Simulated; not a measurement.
**C₄H₉FOSi₂: density, localisation and related maps**

```
atom    x (Å)    y (Å)    z (Å)
   C  -2.3527  -1.1399   0.6447
   C  -1.6731   0.0019   0.7667
   C   0.4654   1.1939  -1.2746
   C   1.6397   0.5141  -2.0402
   F  -3.6374  -1.2649   0.9947
   O   0.6436  -1.3703  -0.2930
  Si   0.1149   0.1318   0.2697
  Si   1.4779  -1.3640  -1.7598
   H  -1.9408  -2.0783   0.2581
   H  -2.2093   0.8628   1.1853
   H   0.9345   0.5656   1.4397
   H   0.6808   2.2508  -1.0452
   H  -0.4470   1.1878  -1.8969
   H   2.6066   0.8342  -1.6129
   H   1.6616   0.8003  -3.1049
   H   2.7850  -2.0656  -1.6240
   H   0.6693  -2.0551  -2.8071
```

Geometry: B3LYP/def2-SVP.

Method: isolated molecule in a Gaussian basis; Kohn-Sham density functional theory, functional PBE0.

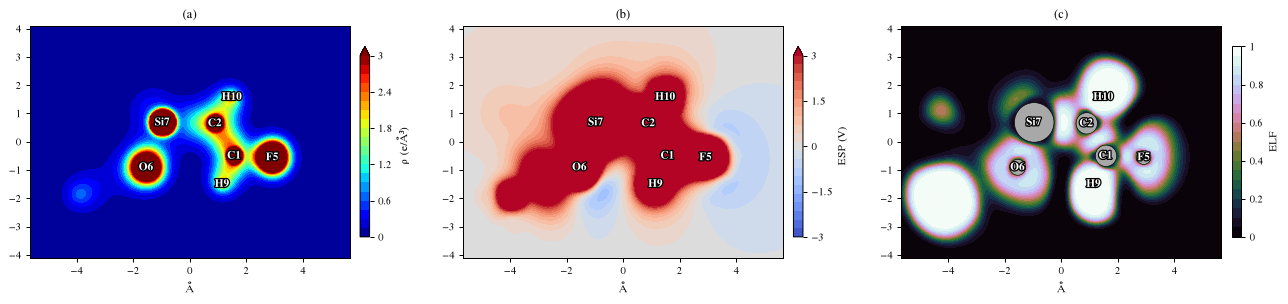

Figure 1. (a) electron density; (b) electrostatic potential; (c) ELF on the plane of atoms C1, C2 and H10. Grey discs cover the atomic cores in the ELF map.

> Interpret the plot.

- Atoms in the plane: C, F, O, Si and H.
- C–C (1.33 Å): ρ at the midpoint is about 2.3 e/Å³; the ELF peaks at about 0.95 between the atoms (a short, multiple covalent bond).
- C–F (1.34 Å): ρ at the midpoint is about 2.3 e/Å³; the ELF peaks at about 0.85 between the atoms (a polar covalent bond).
- Si–O (1.69 Å): ρ at the midpoint is about 1 e/Å³; the ELF peaks at about 0.85 between the atoms; a shared but strongly polarised pair.
- C–Si (1.86 Å): the density is about 0.97 e/Å³ at the midpoint; the ELF peaks at about 0.95 between the atoms (a covalent bond).
- C–H (1.10 Å): the density is about 2 e/Å³ at the midpoint; the ELF climbs to about 1 towards the hydrogen, as it does in any bond to H; a covalent bond by its length.
- The ELF also peaks beside O6 and F5, away from the bonds: lone-pair regions.
- In this plane, outside the dense part of the molecule, the potential is most negative (−1.1 V) near O6.

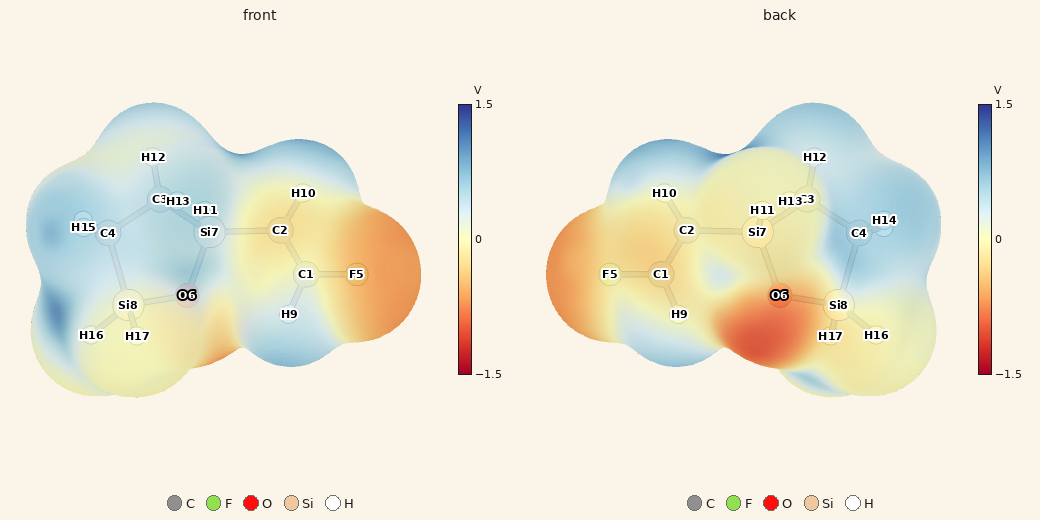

Figure 2. The molecular electrostatic potential painted on the density surface at 0.001 e/bohr³, seen from the front and from behind; the colour scale runs from red (negative) to blue (positive).

> Which sites attract a positive test charge, and which a negative one?

A positive charge is drawn to the negative regions and a negative charge to the positive ones. The most negative region (about −1.0 V) lies over O6, the most positive (about +1.0 V) over Si7 and Si8. O6 is a likely acceptor of a hydrogen bond.

> How polar is the molecule by this calculation?

Its dipole moment is 2.22 D.

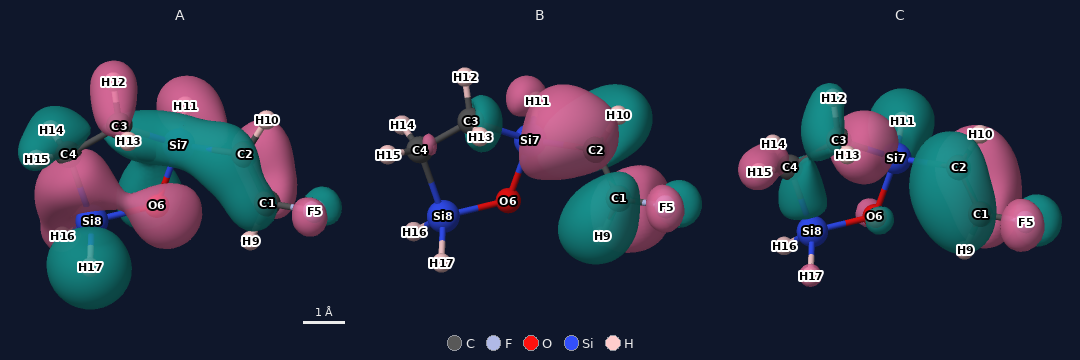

Figure 3. Three frontier orbitals at ±0.08 Å⁻³ᐟ² (teal and pink are the two phases), in no order.

> Which picture is the HOMO−1, the HOMO and the LUMO?

A is the HOMO−1 (−8.45 eV). It lies mainly on O6 (about 20 %), Si8 (about 15 %), H17 (about 10 %), C4 (about 10 %), C2 (about 10 %) and Si7 (about 10 %). C is the HOMO (−7.66 eV). It lies mainly on C2 (about 30 %), C1 (about 25 %), F5 (about 10 %), C3 (about 10 %) and Si7 (about 10 %). B is the LUMO (−0.37 eV). By Hirshfeld shares it lies mainly on C1 (about 35 %), C2 (about 25 %), Si7 (about 10 %) and F5 (about 5 %); π-antibonding (π*) across C1–C2.

> What is the HOMO–LUMO gap?

7.29 eV between the orbital energies.

The run behind this (17 atoms in its input) took 14 s on 2 threads of Intel Xeon at 2.7 GHz. Command: `dft run input.yaml --threads 2 --pin off --max-ram 5220MiB --events-out events.jsonl --progress --plain --runs-dir runs`. The host was shared, so the time is rough. The program was a development build.
